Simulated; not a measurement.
Single-point calculation of CsMg3

System: CsMg3 (4 atoms in the cell).
Method: DFT PBE, scalar-relativistic, plane waves, PAW, no spin polarisation.

The structure was made by swapping elements on the sites of another compound; it need not be a known phase. It belongs to a series of runs on one base structure; here: Li3N type (P6/mmm, No. 191). Figures and captions count atoms from 1; the log counts them from 0 in places.

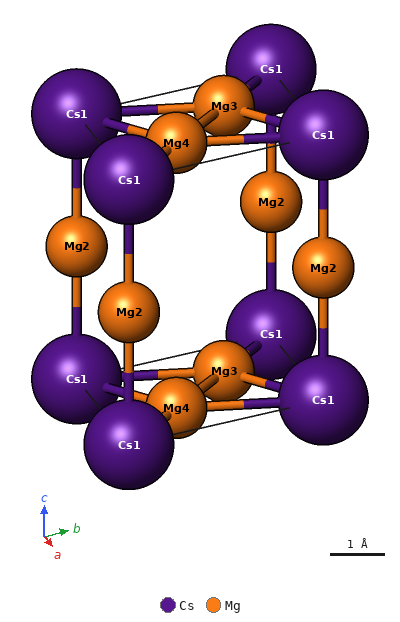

Figure 1. The structure as given in the input (ball-and-stick view of the cell of the calculation, seen slightly off an axis; atoms are numbered from 1 in the order of the input). Near neighbours in the crystal (not all of them lie inside the picture): Cs has 8 Mg at 2.57 to 2.82 Å; Mg has 2 Cs at 2.57 Å; Mg has 3 Cs at 2.82 Å and 3 Mg at 2.82 Å.

### Input
```yaml
crystal:
  lattice:
    - [4.8788907556, 0.0, 0.0]
    - [-2.4394453778, 4.2252433368, 0.0]
    - [0.0, 0.0, 5.1491629049]
  atoms:
    - { symbol: Cs, position: [0.0, 0.0, 0.0] }
    - { symbol: Mg, position: [0.0, 0.0, 0.5] }
    - { symbol: Mg, position: [0.3333333333, 0.6666666667, 0.0] }
    - { symbol: Mg, position: [0.6666666667, 0.3333333333, 0.0] }
basis:
  ecutwfc: 420
kpoints:
  mp_grid: { grid: [6, 6, 4] }
hamiltonian:
  xc: pbe
scf:
  occupations: { method: gaussian, width: 0.1 }
  lower_state_search: "off"
output:
  forces: true
  stress: true
  eigenvalues: true
```

Hardware: 1 thread of Arm Neoverse V1, 24 GiB of memory available, shared host.

Launch command:
```bash
dft run input.yaml --threads 1 --pin off --max-ram 2560MiB --backend cpu --events-out ev --progress --plain --runs-dir out
```

### Log
```
Engine: dft, aarch64-unknown-linux-gnu
Pseudopotentials: kind: paw
Pseudopotential: Cs, paw, valence charge 9, recommended cutoff 420 eV (normal), Cs.paw
Pseudopotential: Mg, paw, valence charge 10, recommended cutoff 420 eV (normal), Mg.paw
Functional definition: PBE
  parameter kappa = 0.804
  parameter beta = 0.06672455060314922
  exchange = pbe_x(kappa = kappa, mu = beta*pi^2/3)
  correlation = pbe_c(beta = beta)
Crystal: 4 atoms, lattice volume = 106.147 Å³
Basis set: ecut = 420 eV, 2099 PW (Γ), exchange–correlation on 72×72×72 points (8 copies of the dense FFT grid, shifted against one another)
Bands: 24, of which v1, the nominal top of the filled ones, is band 20 counted from 1 (19 counted from 0)
Symmetry: 24 space group operations
Space group: P6/mmm (ITA 191), of the structure as read, at distance tolerance 4.7e-5 Å
k-points: 21 of 144
Non-local potential: Cs, projectors of the file, l = 0: 3, l = 1: 2, l = 2: 2, l = 3: 2
Non-local potential: Mg, projectors of the file, l = 0: 3, l = 1: 2, l = 2: 1
PAW form: soft (Blöchl's): semilocal exchange-correlation on the pseudo side does not see the compensation charge
PAW one-centre angular grid: Cs, 194 points (default); XC on 64 Gauss nodes
PAW one-centre angular grid: Mg, 110 points (default); XC on 64 Gauss nodes
Initial density: superposition of atomic densities (neutral atoms: chi_scale 0, normalization atom), corrected by the library's trained network
Initial wavefunctions: pseudopotential atomic-orbital guess
Functional: x = pbe(κ = 0.804, μ = 0.2195149727645171), c = pbe(β = 0.06672455060314922)
SCF iter   1: F=—  HF=-11434.029560 eV  |F-HF|=—  |Δ(HF+E_count)|=         —  Δρ=9.02e-3  dr2=1.83e-1  ethr=1.77e-3  ⟨swp⟩=6.6  Hψ=2474  notcnv=0
preconditioner: auto → Kerker (q_TF=auto, 2.309 Å⁻¹)  [metal: Δε(μ)=0.089 eV  Ē_g=7.926 eV  σ=0.100 eV  W_gap=0.41  n_scr=20 (ndim 8)  ℏωp=13.0 eV  f_vac=0.001  D(μ)=2.33/eV (n_scr^D=20)]
SCF iter   2: F=—  HF=-11433.997827 eV  |F-HF|=—  |Δ(HF+E_count)|=   3.17e-2  Δρ=5.81e-3  dr2=7.99e-2  ethr=4.69e-4  ⟨swp⟩=2.0  Hψ=734  notcnv=0  defer=3
SCF iter   3: F=—  HF=-11433.980269 eV  |F-HF|=—  |Δ(HF+E_count)|=   1.76e-2  Δρ=1.11e-3  dr2=1.07e-3  ethr=2.05e-4  ⟨swp⟩=2.0  Hψ=750  notcnv=0  defer=3
SCF iter   4: F=—  HF=-11433.980348 eV  |F-HF|=—  |Δ(HF+E_count)|=   7.86e-5  Δρ=4.33e-4  dr2=1.39e-4  ethr=2.75e-6  ⟨swp⟩=2.0  Hψ=883  notcnv=0  defer=3
SCF iter   5: F=—  HF=-11433.980288 eV  |F-HF|=—  |Δ(HF+E_count)|=   5.94e-5  Δρ=1.29e-4  dr2=1.62e-5  ethr=3.57e-7  ⟨swp⟩=2.0  Hψ=889  notcnv=0  defer=3
SCF iter   6: F=—  HF=-11433.980300 eV  |F-HF|=—  |Δ(HF+E_count)|=   1.11e-5  Δρ=3.49e-5  dr2=1.46e-6  ethr=4.15e-8  ⟨swp⟩=2.0  Hψ=894  notcnv=0  defer=3
SCF iter   7: F=-11433.980299 eV  HF=-11433.980299 eV  |F-HF|=6.20e-9  |Δ(HF+E_count)|=   2.74e-7  Δρ=5.77e-6  dr2=4.42e-8  ethr=2.56e-10  ⟨swp⟩=4.6  Hψ=2311  notcnv=0
SCF 1 converged in 7 iterations: F = -11433.980299 eV  dr2 = 4.42e-8
  greatest PAW one-centre occupation: 1.000 electrons in one spin orbital (limit 2), on the Mg atom at site 3 (counted from 0), in its partial waves of l = 0
SCF converged after 7 iterations
Free energy (F): -11433.980299 eV
Harris-Foulkes:  -11433.980299 eV  (|F-HF|=6.20e-9)
Internal energy: -11433.968845 eV  (E = F + TS)
E sigma→0 (E₀):  -11433.974572 eV
Entropy (-TS):   -0.011455 eV (-2.864 meV/atom)
Fermi energy:    6.686164 eV
--- Per-component energies (eV) ---
  E_band       = -1089.637123
  E_kinetic    = 381.853093
  E_local      = -5580.362585  (includes V_loc(G=0)·N_el)
  E_nonlocal   = 323.141488
  E_hartree    = 2067.394703
  E_xc         = -264.673831
  E_vxc        = -243.776186  (∫ρ·V_xc dr)
  E_paw        = -5944.796694  (= ΣΔE_a)
  E_vpaw       = -105.280629  (= ΣTr[D̂ρ^β])
  E_aug_tail   = -0.000009  (compensation charges beyond the density's cutoff)
  E_ewald      = -2416.525010
  E_smearing   = -0.011455  (= −TS)
  E_closure    = 0.000000  (closes the sum)
  Σ components = -11433.980299   (vs F -11433.980299, Δ=0.00e0)
--- Forces (eV/Å), atoms counted from 1 ---
  atom   1  Cs    -0.00000000    -0.00000000     0.00000000
  atom   2  Mg     0.00000000     0.00000000     0.00000000
  atom   3  Mg     0.00000000    -0.00000000    -0.00000000
  atom   4  Mg     0.00000000     0.00000000     0.00000000
  max |Σ_I F_I| component: 7.89e-31 eV/Å
--- Stress (GPa, compression-positive) ---
       21.458859       0.000000      -0.000000
        0.000000      21.458859       0.000000
       -0.000000       0.000000      20.493254
  P = ⅓ Tr σ = 21.1370 GPa (211.370 kbar)
--- Band table (eV; the first three rows and the last of 21) ---
  k-point 0: bands = ["-70.0973", "-69.1045", "-69.0958", "-36.9662", "-36.8085", "-36.8085", "-35.9042", "-35.9042", "-35.8588", "-35.8588", "-35.8335", "-35.8235", "-16.7001", "-4.1970", "-3.8333", "-3.8333", "2.2229", "5.0615", "6.2291", "6.2291", "8.3023", "9.7104", "9.7104", "9.8736"]
  k-point 1: bands = ["-70.0973", "-69.1045", "-69.0958", "-36.9662", "-36.8085", "-36.8085", "-35.9042", "-35.9042", "-35.8588", "-35.8588", "-35.8335", "-35.8235", "-16.6864", "-4.3672", "-3.8276", "-3.8276", "2.5899", "5.1394", "6.3198", "6.3198", "8.1062", "8.7302", "8.7302", "10.1334"]
  k-point 2: bands = ["-70.0973", "-69.1045", "-69.0958", "-36.9663", "-36.8085", "-36.8085", "-35.9042", "-35.9042", "-35.8588", "-35.8588", "-35.8336", "-35.8236", "-16.6725", "-4.5260", "-3.8219", "-3.8219", "3.0300", "4.9432", "6.4198", "6.4198", "8.2510", "8.2510", "8.7344", "10.5359"]
  k-point 20: bands = ["-70.0973", "-69.1002", "-69.1002", "-36.9663", "-36.8086", "-36.8086", "-35.9109", "-35.8817", "-35.8817", "-35.8527", "-35.8285", "-35.8285", "-16.6247", "-4.4255", "-4.2291", "-4.2291", "5.4161", "5.4161", "5.9395", "5.9395", "7.4059", "7.7533", "9.2112", "11.4300"]
```

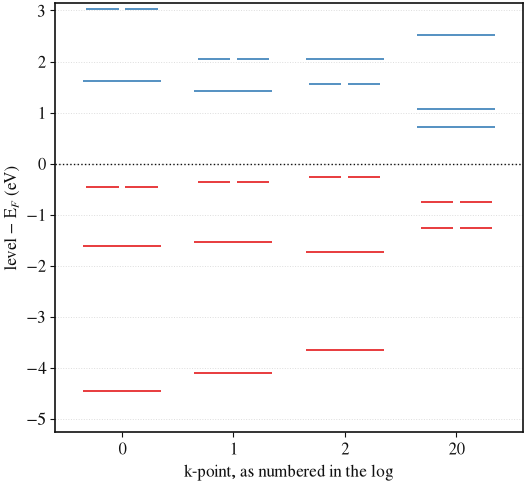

Figure 2. Kohn–Sham levels near the Fermi level (dotted) at the few k-points that the log prints; levels within 0.02 eV of each other stand side by side. The system is metallic on the full mesh.

### Key numbers

```json
{"quantity": "outcome", "value": "converged"}
{"quantity": "space group (tolerance 0.01 Å)", "value": "P6/mmm (191)"}
{"quantity": "electrons treated", "value": "39"}
{"quantity": "free energy", "value": "−11433.9803 eV"}
{"quantity": "Fermi energy", "value": "6.686 eV"}
{"quantity": "gap on the k-point mesh", "value": "none (metallic)"}
{"quantity": "pressure", "value": "21.14 GPa"}
{"quantity": "largest force (length of the vector)", "value": "under 0.001 eV/Å"}
{"quantity": "wall time", "value": "3.4 s"}
{"quantity": "peak memory", "value": "0.35 GiB"}
```

### Remarks

The cell is under a pressure of 21 GPa at this level, so it is not at its equilibrium volume.
